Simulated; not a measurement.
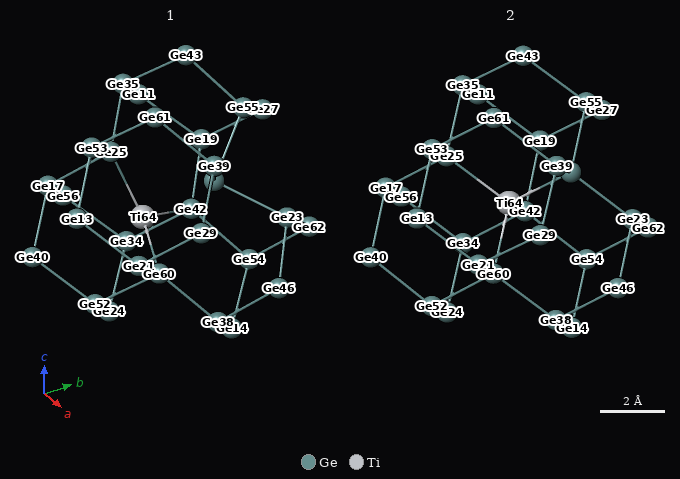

Two geometries of a defect cell of composition Ge$_{63}$Ti, drawn at one scale. One is the start of a relaxation, the other its converged end. The picture is a ball-and-stick view of the atoms within 5.0 Å of the atom that moves most (axes of the cell of the calculation (origin shifted)), seen from a free direction.

Level of theory: DFT, PBEsol, PAW, plane waves. Settings: plane-wave cutoff 420 eV; k-point mesh 1 × 1 × 1; mesh shifted by (0.25, 0.25, 0.25); no spin polarisation; atoms relaxed in a fixed cell; force threshold 0.03 eV/Å; at most 80 steps.

Question: Which geometry has the lower energy?

Answer: Structure 1 is the relaxed one. The atoms of the start lie slightly off their symmetric places, so part of the fall in energy undoes that. The atom that moves furthest is the Ti atom (1.06 Å along [−1 −1 −1]). By element the largest moves are Ti 1.06 Å, Ge 0.67 Å. The cell stays as it was. Among the contacts that change: Ge–Ti 2.447 → 2.834 Å, Ge–Ge 2.452 → 2.572 Å, Ge–Ge 2.439 → 2.540 Å, Ge–Ge 2.472 → 2.540 Å. Bond angles that change, for instance: Ge–Ge–Ti 109.8° → 78.2°, Ge–Ge–Ti 109.3° → 78.2°, Ge–Ge–Ge 110.9° → 94.7°. Over 11 geometry steps the energy falls by 0.653 eV per cell of the calculation. The largest force component goes from 0.72 to 0.0087 eV/Å. Cost: 13 s on 1 × NVIDIA GB200 with 8 threads of Arm Neoverse-V2, peak memory 2 GiB.
